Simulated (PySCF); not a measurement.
# NH3: NMR shifts at several levels of theory

How much do the NMR shifts of NH3 (`N`) depend on the level of theory, and what does each level cost?

The runs use PySCF 2.14.0, with density-fitted response routines of our own; the level of theory stands in each step. All values are computed, except where a source is named. Atoms are numbered from 0 throughout.

## 1. The starting structure

4 atoms, charge 0, multiplicity 1; geometry from: GFN2-xTB.

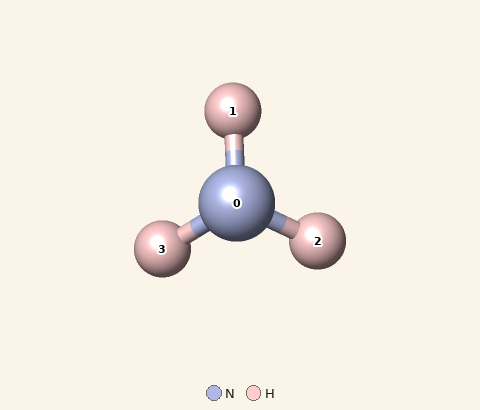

As it starts; nitrogen light blue, hydrogen pink, atoms numbered.

## 2. Shielding tensors: X3LYP/def2-TZVP

Job settings and geometry (Å):

```
{"job": {"kind": "nmr", "xc": "X3LYP", "basis": "def2-TZVP", "pop": false}, "charge": 0, "multiplicity": 1}
N      0.005567     0.002694     0.269341
H      0.924501    -0.196064    -0.106804
H     -0.630350    -0.700539    -0.086466
H     -0.289484     0.898682    -0.098925
```

With the program's defaults for keys left out, this is: GIAO X3LYP/def2-TZVP NMR shielding, non-relativistic, gas phase.

The run is started by

```bash
OMP_NUM_THREADS=1 python probes_run.py task.json out
```

One launch serves the whole session: the jobs run in the order shown.

Output:

```text
coarse grid: 2928 points
cycle   1  E = -56.5246692505  dE = -7.986e-02  |g| = 4.077e-01  |ddm| = 1.101e+00
cycle   2  E = -56.4885284798  dE =  3.614e-02  |g| = 5.858e-01  |ddm| = 5.553e-01
cycle   3  E = -56.5609199328  dE = -7.239e-02  |g| = 1.745e-02  |ddm| = 3.283e-01
cycle   4  E = -56.5609818588  dE = -6.193e-05  |g| = 3.519e-03  |ddm| = 1.415e-02
cycle   5  E = -56.5609842191  dE = -2.360e-06  |g| = 2.745e-04  |ddm| = 2.447e-03
final grid: 27112 points
cycle   6  E = -56.5568677536  dE = -8.848e-06  |g| = 4.518e-03  |ddm| = 8.910e-03
cycle   7  E = -56.5568636042  dE =  4.149e-06  |g| = 6.437e-03  |ddm| = 5.573e-03
cycle   8  E = -56.5568717582  dE = -8.154e-06  |g| = 1.137e-04  |ddm| = 3.226e-03
cycle   9  E = -56.5568717609  dE = -2.619e-09  |g| = 2.508e-05  |ddm| = 7.655e-05
cycle  10  E = -56.5568717610  dE = -1.529e-10  |g| = 2.306e-06  |ddm| = 3.063e-05
converged SCF energy = -56.5568717610

GIAO shielding tensors (ppm)
atom      isotropic    diamagn.    paramagn.     s11        s22        s33       span
  0 N      265.746     313.844     -48.097    230.302    283.459    283.478     53.176
  1 H       32.239      30.651       1.588     26.755     27.670     42.291     15.537
  2 H       32.235      30.650       1.586     26.753     27.667     42.286     15.534
  3 H       32.236      30.649       1.587     26.753     27.667     42.288     15.534
```

It took 0.5 s on 1 thread, shared host.

The references, computed at this level on geometries of the same kind, shield at (ppm): 1H TMS 32.09, 15N NH3 265.7. Their shielding less the atom's gives the shift. The references are single molecules in the gas phase, so shifts against H2O, NH3, PH3, H3PO4 or CFCl3 are not on the usual liquid scales and can be off by tens of ppm. This molecule is itself the reference for 15N, where its shift is zero by definition. Atoms listed in one row are averaged.

```tsv
atoms	environment	σ (ppm)	δ (ppm)
H1, H2, H3	hydrogen on a nitrogen	32.24	-0.15
N0	nitrogen bonded to 3 H	265.7	0.0
```

## 3. Nuclear shieldings: PW91/def2-TZVP

Job settings and geometry (Å):

```
{"job": {"kind": "nmr", "xc": "PW91", "basis": "def2-TZVP", "pop": false}, "charge": 0, "multiplicity": 1}
N      0.005567     0.002694     0.269341
H      0.924501    -0.196064    -0.106804
H     -0.630350    -0.700539    -0.086466
H     -0.289484     0.898682    -0.098925
```

With the program's defaults for keys left out, this is: GIAO PW91/def2-TZVP NMR shielding, non-relativistic, gas phase.

Output:

```text
coarse grid: 2928 points
cycle   1  E = -56.5085924189  dE = -5.018e-02  |g| = 4.991e-01  |ddm| = 1.103e+00
cycle   2  E = -56.3763248316  dE =  1.323e-01  |g| = 9.132e-01  |ddm| = 9.045e-01
cycle   3  E = -56.5626578286  dE = -1.863e-01  |g| = 2.133e-02  |ddm| = 6.450e-01
cycle   4  E = -56.5627508304  dE = -9.300e-05  |g| = 6.239e-03  |ddm| = 2.244e-02
cycle   5  E = -56.5627590774  dE = -8.247e-06  |g| = 3.065e-04  |ddm| = 5.691e-03
final grid: 27112 points
cycle   6  E = -56.5566240602  dE = -1.183e-05  |g| = 8.003e-03  |ddm| = 1.332e-02
cycle   7  E = -56.5565958324  dE =  2.823e-05  |g| = 1.424e-02  |ddm| = 1.160e-02
cycle   8  E = -56.5566364042  dE = -4.057e-05  |g| = 3.391e-04  |ddm| = 7.682e-03
cycle   9  E = -56.5566364279  dE = -2.371e-08  |g| = 4.429e-05  |ddm| = 2.544e-04
cycle  10  E = -56.5566364284  dE = -4.358e-10  |g| = 1.812e-06  |ddm| = 4.293e-05
converged SCF energy = -56.5566364284

GIAO shielding tensors (ppm)
atom      isotropic    diamagn.    paramagn.     s11        s22        s33       span
  0 N      267.727     314.419     -46.692    231.201    285.981    285.999     54.798
  1 H       32.285      30.617       1.668     26.848     27.719     42.287     15.439
  2 H       32.282      30.616       1.666     26.846     27.716     42.283     15.437
  3 H       32.282      30.615       1.667     26.847     27.716     42.284     15.437
```

It took 0.6 s on 1 thread, shared host.

Key values: δ N0 0.0, H1 -0.38 ppm (means over like atoms).

## 4. Nuclear shieldings: HF/cc-pVDZ

Job settings and geometry (Å):

```
{"job": {"kind": "nmr", "xc": "HF", "basis": "cc-pVDZ", "pop": false}, "charge": 0, "multiplicity": 1}
N      0.005567     0.002694     0.269341
H      0.924501    -0.196064    -0.106804
H     -0.630350    -0.700539    -0.086466
H     -0.289484     0.898682    -0.098925
```

With the program's defaults for keys left out, this is: GIAO HF/cc-pVDZ NMR shielding, non-relativistic, gas phase.

Output:

```text
final grid: 27112 points
cycle   1  E = -56.1815422329  dE = -1.376e-01  |g| = 2.334e-01  |ddm| = 2.810e+00
cycle   2  E = -56.1940210464  dE = -1.248e-02  |g| = 7.490e-02  |ddm| = 4.923e-01
cycle   3  E = -56.1952629081  dE = -1.242e-03  |g| = 2.195e-02  |ddm| = 1.412e-01
cycle   4  E = -56.1954054155  dE = -1.425e-04  |g| = 4.605e-03  |ddm| = 4.406e-02
cycle   5  E = -56.1954165549  dE = -1.114e-05  |g| = 1.049e-03  |ddm| = 1.280e-02
cycle   6  E = -56.1954176498  dE = -1.095e-06  |g| = 2.718e-04  |ddm| = 3.577e-03
cycle   7  E = -56.1954177284  dE = -7.862e-08  |g| = 2.912e-05  |ddm| = 1.186e-03
cycle   8  E = -56.1954177291  dE = -6.716e-10  |g| = 4.476e-06  |ddm| = 1.168e-04
converged SCF energy = -56.1954177291

GIAO shielding tensors (ppm)
atom      isotropic    diamagn.    paramagn.     s11        s22        s33       span
  0 N      276.569     307.926     -31.357    246.656    291.515    291.537     44.881
  1 H       32.025      31.089       0.936     26.122     27.178     42.775     16.653
  2 H       32.022      31.089       0.933     26.121     27.175     42.771     16.650
  3 H       32.023      31.088       0.935     26.121     27.175     42.772     16.651
```

Wall time 0.1 s (1 thread, shared host).

This run: δ N0 0.0, H1 0.22 ppm (means over like atoms).

## 5. NMR shieldings: LDA/cc-pVDZ

Job settings and geometry (Å):

```
{"job": {"kind": "nmr", "xc": "LDA", "basis": "cc-pVDZ", "pop": false}, "charge": 0, "multiplicity": 1}
N      0.005567     0.002694     0.269341
H      0.924501    -0.196064    -0.106804
H     -0.630350    -0.700539    -0.086466
H     -0.289484     0.898682    -0.098925
```

Level: GIAO LDA/cc-pVDZ NMR shielding, non-relativistic, gas phase.

Output:

```text
coarse grid: 2928 points
cycle   1  E = -56.0107302475  dE = -2.922e-02  |g| = 4.949e-01  |ddm| = 3.160e+00
cycle   2  E = -55.9121775607  dE =  9.855e-02  |g| = 8.235e-01  |ddm| = 1.680e+00
cycle   3  E = -56.0643956576  dE = -1.522e-01  |g| = 2.401e-02  |ddm| = 1.076e+00
cycle   4  E = -56.0645302126  dE = -1.346e-04  |g| = 3.970e-03  |ddm| = 3.893e-02
cycle   5  E = -56.0645335560  dE = -3.343e-06  |g| = 4.638e-04  |ddm| = 4.984e-03
final grid: 27112 points
cycle   6  E = -56.0661493563  dE = -6.141e-06  |g| = 2.868e-03  |ddm| = 1.435e-02
cycle   7  E = -56.0661460717  dE =  3.285e-06  |g| = 4.893e-03  |ddm| = 9.903e-03
cycle   8  E = -56.0661510988  dE = -5.027e-06  |g| = 7.572e-05  |ddm| = 6.397e-03
cycle   9  E = -56.0661511001  dE = -1.286e-09  |g| = 1.135e-05  |ddm| = 1.228e-04
cycle  10  E = -56.0661511001  dE = -3.203e-11  |g| = 1.131e-06  |ddm| = 2.162e-05
converged SCF energy = -56.0661511001

GIAO shielding tensors (ppm)
atom      isotropic    diamagn.    paramagn.     s11        s22        s33       span
  0 N      280.098     308.399     -28.300    243.985    298.145    298.165     54.180
  1 H       31.852      30.516       1.337     26.142     27.063     42.352     16.210
  2 H       31.850      30.516       1.333     26.141     27.060     42.347     16.206
  3 H       31.850      30.515       1.335     26.142     27.061     42.349     16.207
```

It took 0.2 s on 1 thread, shared host.

This run: δ N0 0.0, H1 -0.59 ppm (means over like atoms).

## 6. NMR shieldings: PBE/cc-pVDZ

Job settings and geometry (Å):

```
{"job": {"kind": "nmr", "xc": "PBE", "basis": "cc-pVDZ", "pop": false}, "charge": 0, "multiplicity": 1}
N      0.005567     0.002694     0.269341
H      0.924501    -0.196064    -0.106804
H     -0.630350    -0.700539    -0.086466
H     -0.289484     0.898682    -0.098925
```

Level: GIAO PBE/cc-pVDZ NMR shielding, non-relativistic, gas phase.

Output:

```text
coarse grid: 2928 points
cycle   1  E = -56.4230099315  dE = -3.153e-02  |g| = 4.836e-01  |ddm| = 3.239e+00
cycle   2  E = -56.3339155958  dE =  8.909e-02  |g| = 7.866e-01  |ddm| = 1.677e+00
cycle   3  E = -56.4743276853  dE = -1.404e-01  |g| = 2.283e-02  |ddm| = 1.060e+00
cycle   4  E = -56.4744504767  dE = -1.228e-04  |g| = 3.615e-03  |ddm| = 3.600e-02
cycle   5  E = -56.4744532951  dE = -2.818e-06  |g| = 4.822e-04  |ddm| = 4.809e-03
final grid: 27112 points
cycle   6  E = -56.4761262292  dE =  3.035e-07  |g| = 9.310e-03  |ddm| = 3.025e-02
cycle   7  E = -56.4760933364  dE =  3.289e-05  |g| = 1.554e-02  |ddm| = 3.302e-02
cycle   8  E = -56.4761446145  dE = -5.128e-05  |g| = 1.006e-04  |ddm| = 2.076e-02
cycle   9  E = -56.4761446167  dE = -2.189e-09  |g| = 9.693e-06  |ddm| = 1.313e-04
cycle  10  E = -56.4761446167  dE = -2.329e-11  |g| = 1.281e-06  |ddm| = 2.139e-05
converged SCF energy = -56.4761446167

GIAO shielding tensors (ppm)
atom      isotropic    diamagn.    paramagn.     s11        s22        s33       span
  0 N      273.752     306.776     -33.023    239.002    291.117    291.138     52.136
  1 H       32.176      30.891       1.285     26.611     27.723     42.193     15.582
  2 H       32.173      30.892       1.281     26.610     27.720     42.189     15.579
  3 H       32.174      30.890       1.283     26.610     27.721     42.190     15.580
```

It took 0.3 s on 1 thread, shared host.

This run: δ N0 0.0, H1 -0.54 ppm (means over like atoms).

## 7. Nuclear shieldings: BLYP/cc-pVDZ

Job settings and geometry (Å):

```
{"job": {"kind": "nmr", "xc": "BLYP", "basis": "cc-pVDZ", "pop": false}, "charge": 0, "multiplicity": 1}
N      0.005567     0.002694     0.269341
H      0.924501    -0.196064    -0.106804
H     -0.630350    -0.700539    -0.086466
H     -0.289484     0.898682    -0.098925
```

Method: GIAO BLYP/cc-pVDZ NMR shielding, non-relativistic, gas phase.

Output:

```text
coarse grid: 2928 points
cycle   1  E = -56.4631625938  dE = -2.201e-02  |g| = 5.035e-01  |ddm| = 3.295e+00
cycle   2  E = -56.3563494321  dE =  1.068e-01  |g| = 8.419e-01  |ddm| = 1.799e+00
cycle   3  E = -56.5188591269  dE = -1.625e-01  |g| = 2.431e-02  |ddm| = 1.153e+00
cycle   4  E = -56.5190012178  dE = -1.421e-04  |g| = 4.221e-03  |ddm| = 4.225e-02
cycle   5  E = -56.5190050489  dE = -3.831e-06  |g| = 4.897e-04  |ddm| = 5.564e-03
final grid: 27112 points
cycle   6  E = -56.5222089501  dE = -2.909e-06  |g| = 6.374e-03  |ddm| = 2.117e-02
cycle   7  E = -56.5221920295  dE =  1.692e-05  |g| = 1.096e-02  |ddm| = 2.322e-02
cycle   8  E = -56.5222175772  dE = -2.555e-05  |g| = 5.559e-05  |ddm| = 1.478e-02
cycle   9  E = -56.5222175779  dE = -6.926e-10  |g| = 1.002e-05  |ddm| = 9.310e-05
converged SCF energy = -56.5222175779

GIAO shielding tensors (ppm)
atom      isotropic    diamagn.    paramagn.     s11        s22        s33       span
  0 N      271.477     305.927     -34.451    235.663    289.372    289.394     53.731
  1 H       32.235      30.876       1.359     26.738     27.912     42.056     15.318
  2 H       32.232      30.877       1.356     26.737     27.910     42.051     15.314
  3 H       32.233      30.875       1.358     26.738     27.910     42.052     15.315
```

It took 0.3 s on 1 thread, shared host.

This run: δ N0 0.0, H1 -0.46 ppm (means over like atoms).

(Part 1 of 2 ends here.)
